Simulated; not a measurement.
**Run report: C3H12InP (charge −1), single-point calculation**

- system: C3H12InP, charge −1, multiplicity 2
- method: B3LYP/def2-SVP, UKS, core potentials def2-SVP

The geometry was optimised with wB97X-V/def2-SVP.

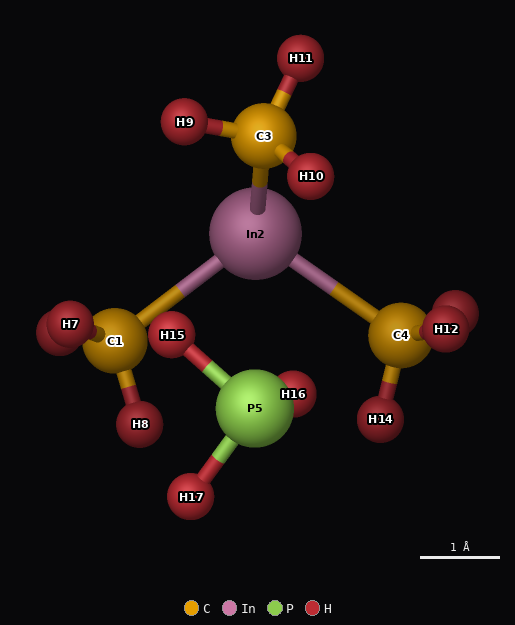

*The structure (ball-and-stick view, seen at a tilt; atoms are numbered from 1 in the order of the input). Sticks mark near contacts.*

**Input file**
```yaml
crystal:
  periodic: [false, false, false]
  atoms:
    - {symbol: C, position_ang: [-0.977302, 0.985038, -1.609159]}
    - {symbol: In, position_ang: [0.859049, -0.285940, -1.290322]}
    - {symbol: C, position_ang: [2.095356, 0.686798, 0.324082]}
    - {symbol: C, position_ang: [0.179329, -2.287039, -0.491788]}
    - {symbol: P, position_ang: [-1.223631, 0.522222, 2.349056]}
    - {symbol: H, position_ang: [-1.096921, 1.305061, -2.660202]}
    - {symbol: H, position_ang: [-0.935828, 1.900925, -0.987959]}
    - {symbol: H, position_ang: [-1.894448, 0.432200, -1.325861]}
    - {symbol: H, position_ang: [1.968900, 1.786632, 0.317257]}
    - {symbol: H, position_ang: [1.793282, 0.322093, 1.326649]}
    - {symbol: H, position_ang: [3.175409, 0.478226, 0.215522]}
    - {symbol: H, position_ang: [0.439304, -2.398448, 0.579494]}
    - {symbol: H, position_ang: [0.642529, -3.134588, -1.028870]}
    - {symbol: H, position_ang: [-0.918618, -2.401641, -0.582941]}
    - {symbol: H, position_ang: [-0.647958, 1.651682, 1.704923]}
    - {symbol: H, position_ang: [-0.917574, -0.366867, 1.282912]}
    - {symbol: H, position_ang: [-2.540878, 0.803655, 1.877208]}
basis:
  gaussian:
    orbitals: def2-SVP
total_charge: -1
magnetization:
  spin_polarized: true
  initial_magnetization: 1
hamiltonian:
  xc: {name: B3LYP}
```

Machine: 8 threads of AMD EPYC (Zen 5), 32 GiB of memory available, shared host.

Run as:
```bash
dft run job.yaml --threads 8 --pin off --max-ram 17400MiB --events-out events.jsonl --progress --plain --runs-dir runs
```

**Output**
```
Functional definition: B3LYP
  name "B3LYP"
  parameter a0 = 0.2
  parameter ax = 0.72
  parameter ac = 0.81
  exchange = (1 - a0 - ax)*slater_x + ax*b88_x + a0*exact_x
  correlation = (1 - ac)*vwn_rpa_c + ac*lyp_c
1567 factors; integrals over basis functions are off by at most 1.3e-3 eV
mean field evaluation 1: about -17753.8174 eV, gradient 4.7e1 eV
mean field evaluation 2: about -17742.3292 eV, gradient 6.3e1 eV
mean field evaluation 4: about -17765.5720 eV, gradient 1.5e0 eV
mean field evaluation 8: about -17765.7619 eV, gradient 6.5e-2 eV
mean field evaluation 16: about -17765.7619 eV, gradient 8.2e-5 eV
mean field -17765.76191260 eV, -652.8797082222 hartree, gradient 8.2e-5 eV, S^2 0.750798; 0 other end points of the search recorded, 0 dependent functions left out
reference -17765.76221912 eV, -652.8797194865 hartree; 34, 33 occupied and 112, 113 virtual orbitals, 1567 factors
Total energy: -17765.76221912 eV, -652.8797194865 hartree
```

**Key numbers**

```json
{"quantity": "outcome", "value": "converged"}
{"quantity": "total energy", "value": "−652.879719 hartree"}
{"quantity": "basis functions", "value": "146"}
{"quantity": "⟨S²⟩", "value": "0.751"}
{"quantity": "SCF solution under orbital rotations", "value": "stable"}
{"quantity": "wall time", "value": "1.1 s (CPU time 7.1 s)"}
{"quantity": "peak memory", "value": "0.62 GiB"}
```
